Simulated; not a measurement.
# Zn/BN/Cu, plane by plane

A film of BN between Zn and Cu, with empty space beyond the electrodes. The atoms were relaxed with PBE.

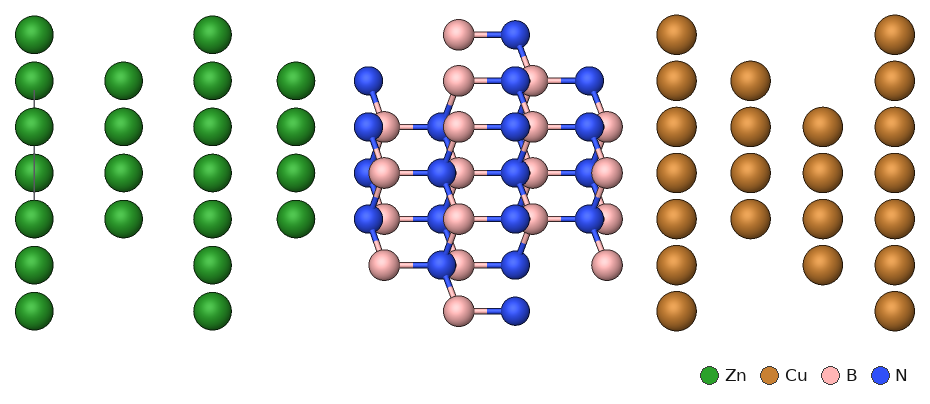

BN has the zinc-blende structure here. Left to right the picture shows four planes of Zn, eight planes that each hold B or N, and four planes of Cu. From its first to its last plane the BN film measures 6.77 Å. Next to it the electrodes' nearest planes stand 2.06 Å away on the left and 1.97 Å on the right. To share one net in the plane, the materials are stretched (+) or compressed (−) along the interface: Zn by −1.8 %, BN by +1.8 % and Cu by +1.8 %.

```
plane  atoms  distance to the next (Å)
    1   1 Zn                      2.53
    2   1 Zn                      2.52
    3   1 Zn                      2.37
    4   1 Zn                      2.06
    5    1 N                      0.45
    6    1 B                      1.63
    7    1 N                      0.49
    8    1 B                      1.60
    9    1 N                      0.49
   10    1 B                      1.61
   11    1 N                      0.50
   12    1 B                      1.97
   13   1 Cu                      2.10
   14   1 Cu                      2.05
   15   1 Cu                      2.04
   16   1 Cu
```

Cost of the run (relaxation of atoms, PBE, ZnCuBN, 16 atoms, k-mesh 12×12×1, cutoff 420 eV): 60 s of wall time on 4 threads of Arm Neoverse V2, shared host.
